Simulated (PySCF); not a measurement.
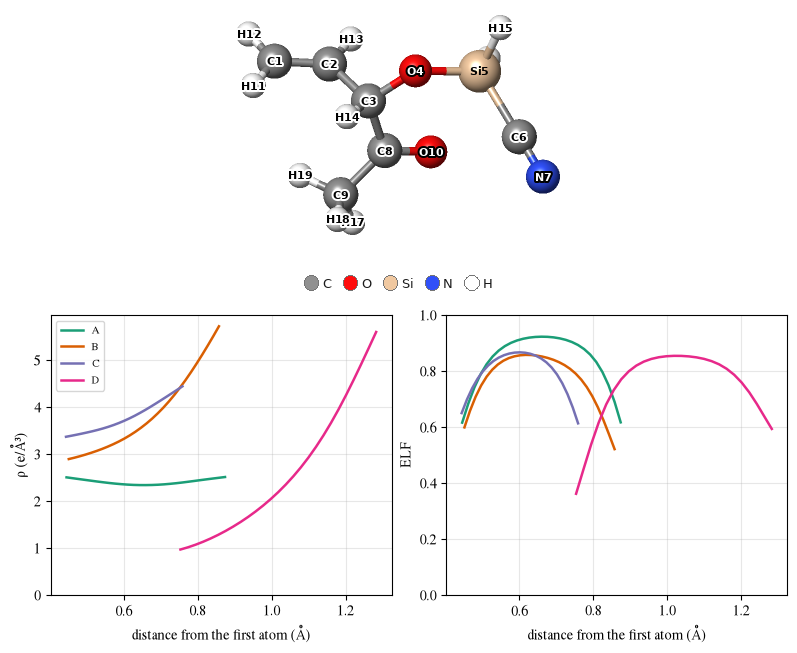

Figure. C6H9NO2Si (SMILES C=C[C@H](O[SiH2]C#N)C(C)=O). Electron density and ELF along straight lines between neighbouring atoms. The curves leave out the atomic cores. The structure is drawn too.

Geometry: GFN2-xTB.

These are results of PySCF, PBE0/pcSseg-1, SCF density, gas phase, non-relativistic, not measurements.

```xyz
19

C    -1.6491    2.2369   -0.6452
C    -0.7121    1.3364   -0.8722
C     0.0896    0.6429    0.2014
O     1.4315    0.6329   -0.1298
Si    2.3813   -0.5590   -0.7050
C     2.7722   -1.8709    0.5728
N     3.0167   -2.6495    1.3765
C    -0.4569   -0.7790    0.3203
C    -1.7753   -0.9271    1.0107
O     0.1718   -1.6951   -0.1422
H    -1.9122    2.5504    0.3520
H    -2.1885    2.7037   -1.4512
H    -0.4387    1.0399   -1.8747
H    -0.0330    1.1612    1.1623
H     3.5842    0.2640   -0.8159
H     1.9834   -1.1978   -1.9535
H    -2.1799   -1.9208    0.8369
H    -1.6227   -0.7934    2.0810
H    -2.4721   -0.1663    0.6684
```

> Which curve belongs to which contact (C–C, C–N, C–O and Si–O)? The first atom named is at distance zero.

Curve A: C–C (1.32 Å): the density is about 2.3 e/Å³ at the midpoint; the ELF peaks at about 0.90 between the atoms; a short, multiple covalent bond. Curve B: C–O (1.20 Å): the density is about 3.3 e/Å³ at the midpoint; the ELF peaks at about 0.85 between the atoms (a short, multiple covalent bond). Curve C: C–N (1.15 Å): ρ is about 3.6 e/Å³ halfway; the ELF peaks at about 0.85 between the atoms: a short, multiple covalent bond. Curve D: Si–O (1.63 Å): the density is about 1.1 e/Å³ at the midpoint; the ELF peaks at about 0.85 between the atoms, as expected for a polar covalent bond.

Cost: the PBE0/pcSseg-1 NMR shielding run behind this (19 atoms in its input) needed 1.8 min of wall time on one thread of Arm Neoverse N1, with a peak memory of 1 GiB. The host was shared, so the time is rough.
